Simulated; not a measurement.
**BClH3P: interaction energy of a dimer with the counterpoise correction, by script**

How strongly do two molecules of BClH3P bind, and how much of that is basis error? A script is to give the interaction energy of a dimer with the counterpoise correction; the system is BClH3P. SMILES: PBCl.

Computed with an electronic-structure code, driven from Python. Level of theory: MP2/def2-SVPD.

## 1. The structure

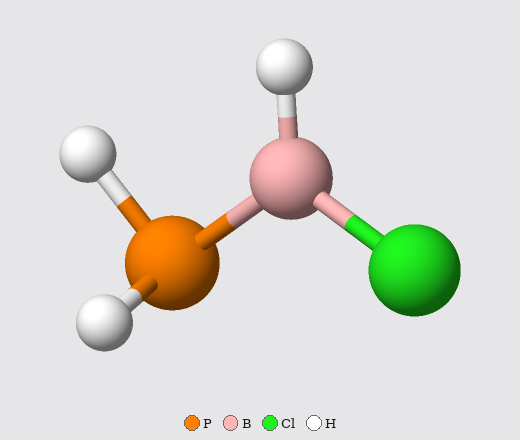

The structure that the script starts from, seen from a chosen angle (phosphorus orange, boron pink, chlorine green, hydrogen white).

No structure file is read: the coordinates are typed or built in the script.

## 2. Script

The input, dimer_bclh3p.py:

```python
"""Binding of a BClH3P dimer at a trial geometry."""

import dft as az

BASIS = "def2-SVPD"
LEVEL = "mp2"

FIRST = [
    ("P", (-1.0134, -0.307, -0.606)),
    ("B", (0.7656, 0.2177, -0.0774)),
    ("Cl", (2.1381, -1.0112, -0.1198)),
    ("H", (-1.2308, -1.1116, 0.5838)),
    ("H", (-1.6342, 0.8889, -0.0629)),
    ("H", (0.9747, 1.3232, 0.2823)),
]
SECOND = [
    ("P", (-4.1101, 0.7608, -2.115)),
    ("B", (-5.2154, -0.608, -2.9051)),
    ("Cl", (-5.255, -0.8157, -4.7357)),
    ("H", (-4.9646, 1.8443, -2.569)),
    ("H", (-4.7344, 0.6491, -0.8079)),
    ("H", (-5.8741, -1.3073, -2.2178)),
]

def energy(atoms, ghosts=()):
    molecule = az.Crystal.molecule()
    for symbol, xyz in atoms:
        molecule = molecule.atom(symbol, xyz)
    calc = (
        molecule.calculation()
        .basis(gaussian=BASIS)
        .correlation(LEVEL)
    )
    deck = calc.input()
    if ghosts:
        deck = deck.set(az.key.basis.gaussian.ghost_atoms, [{"symbol": s, "position_ang": list(xyz)} for s, xyz in ghosts])
    return az.Session.from_dict(deck).plan().execute().report["free_energy_ev"]


def main() -> None:
    # monomers in their own basis and in the basis of the dimer
    both = energy(FIRST + SECOND)
    alone = energy(FIRST) + energy(SECOND)
    ghosted = energy(FIRST, SECOND) + energy(SECOND, FIRST)
    print(f"dimer {both:.6f} eV")
    print(f"interaction, uncorrected   {(both - alone):8.3f} eV")
    print(f"interaction, counterpoise  {(both - ghosted):8.3f} eV")
    print(f"basis-set superposition    {(alone - ghosted):8.3f} eV")


if __name__ == "__main__":
    main()
```

## 3. The calls as engine input

The package turns the script's settings into the engine's input (first run):

```yaml
crystal:
  periodic: [false, false, false]
  atoms:
    - { symbol: P, position_ang: [-1.0134, -0.307, -0.606] }
    - { symbol: B, position_ang: [0.7656, 0.2177, -0.0774] }
    - { symbol: Cl, position_ang: [2.1381, -1.0112, -0.1198] }
    - { symbol: H, position_ang: [-1.2308, -1.1116, 0.5838] }
    - { symbol: H, position_ang: [-1.6342, 0.8889, -0.0629] }
    - { symbol: H, position_ang: [0.9747, 1.3232, 0.2823] }
    - { symbol: P, position_ang: [-4.1101, 0.7608, -2.115] }
    - { symbol: B, position_ang: [-5.2154, -0.608, -2.9051] }
    - { symbol: Cl, position_ang: [-5.255, -0.8157, -4.7357] }
    - { symbol: H, position_ang: [-4.9646, 1.8443, -2.569] }
    - { symbol: H, position_ang: [-4.7344, 0.6491, -0.8079] }
    - { symbol: H, position_ang: [-5.8741, -1.3073, -2.2178] }
basis:
  gaussian:
    orbitals: def2-SVPD
correlation:
  method: mp2
```

## 4. Launch

Run with:

```bash
$ python dimer_bclh3p.py
```

What it wrote:

```text
dimer -44996.298696 eV
interaction, uncorrected     -0.064 eV
interaction, counterpoise     0.023 eV
basis-set superposition       0.087 eV
```

Wall time 19 s (1 thread of AMD EPYC 7B13 (Zen 3), shared host); peak memory 0.55 GiB.

## 5. What changed from run to run

The engine's inputs for some of the other runs:

Run 2, against run 1:

```diff
@@ -10,6 +9,0 @@
-    - { symbol: P, position_ang: [-4.1101, 0.7608, -2.115] }
-    - { symbol: B, position_ang: [-5.2154, -0.608, -2.9051] }
-    - { symbol: Cl, position_ang: [-5.255, -0.8157, -4.7357] }
-    - { symbol: H, position_ang: [-4.9646, 1.8443, -2.569] }
-    - { symbol: H, position_ang: [-4.7344, 0.6491, -0.8079] }
-    - { symbol: H, position_ang: [-5.8741, -1.3073, -2.2178] }
```

Run 4, against run 1:

```diff
@@ -10,6 +9,0 @@
-    - { symbol: P, position_ang: [-4.1101, 0.7608, -2.115] }
-    - { symbol: B, position_ang: [-5.2154, -0.608, -2.9051] }
-    - { symbol: Cl, position_ang: [-5.255, -0.8157, -4.7357] }
-    - { symbol: H, position_ang: [-4.9646, 1.8443, -2.569] }
-    - { symbol: H, position_ang: [-4.7344, 0.6491, -0.8079] }
-    - { symbol: H, position_ang: [-5.8741, -1.3073, -2.2178] }
@@ -18,0 +13,7 @@
+    ghost_atoms:
+      - { symbol: P, position_ang: [-4.1101, 0.7608, -2.115] }
+      - { symbol: B, position_ang: [-5.2154, -0.608, -2.9051] }
+      - { symbol: Cl, position_ang: [-5.255, -0.8157, -4.7357] }
+      - { symbol: H, position_ang: [-4.9646, 1.8443, -2.569] }
+      - { symbol: H, position_ang: [-4.7344, 0.6491, -0.8079] }
+      - { symbol: H, position_ang: [-5.8741, -1.3073, -2.2178] }
```

Run 5, against run 1:

```diff
@@ -4,6 +3,0 @@
-    - { symbol: P, position_ang: [-1.0134, -0.307, -0.606] }
-    - { symbol: B, position_ang: [0.7656, 0.2177, -0.0774] }
-    - { symbol: Cl, position_ang: [2.1381, -1.0112, -0.1198] }
-    - { symbol: H, position_ang: [-1.2308, -1.1116, 0.5838] }
-    - { symbol: H, position_ang: [-1.6342, 0.8889, -0.0629] }
-    - { symbol: H, position_ang: [0.9747, 1.3232, 0.2823] }
@@ -18,0 +13,7 @@
+    ghost_atoms:
+      - { symbol: P, position_ang: [-1.0134, -0.307, -0.606] }
+      - { symbol: B, position_ang: [0.7656, 0.2177, -0.0774] }
+      - { symbol: Cl, position_ang: [2.1381, -1.0112, -0.1198] }
+      - { symbol: H, position_ang: [-1.2308, -1.1116, 0.5838] }
+      - { symbol: H, position_ang: [-1.6342, 0.8889, -0.0629] }
+      - { symbol: H, position_ang: [0.9747, 1.3232, 0.2823] }
```

## 6. Run by run

The 5 runs, in the order started:

| run | system | ghost atoms | energy (eV) | iterations in all | CPU time (s) |
| --- | --- | --- | --- | --- | --- |
| 1 | B2Cl2H6P2 | not set | -44996.2987 | 14 | 7.8 |
| 2 | BClH3P | not set | -22498.1174 | 14 | 1 |
| 3 | BClH3P | not set | -22498.1174 | 14 | 1.1 |
| 4 | BClH3P | a list of 6 | -22498.1571 | 12 | 4.4 |
| 5 | BClH3P | a list of 6 | -22498.1644 | 12 | 4.5 |

Totals carry meaning only in balanced differences at one level of theory.

## 7. Results

| quantity | value |
| --- | --- |
| interaction energy, uncorrected | -0.064 eV |
| interaction energy, counterpoise | 0.023 eV |
| runs compared | 5 |

In words: The counterpoise correction turns the binding into repulsion: what looked like attraction was the basis set's error. Uncorrected it is -0.064 eV, with the counterpoise correction 0.023 eV; the difference, 0.087 eV, is the superposition error. The sign changes with the correction, so this basis doesn't settle it. The dimer is a generated trial pose of unrelaxed monomers, not a minimum, so the figure is no binding energy, and the basis set is small.
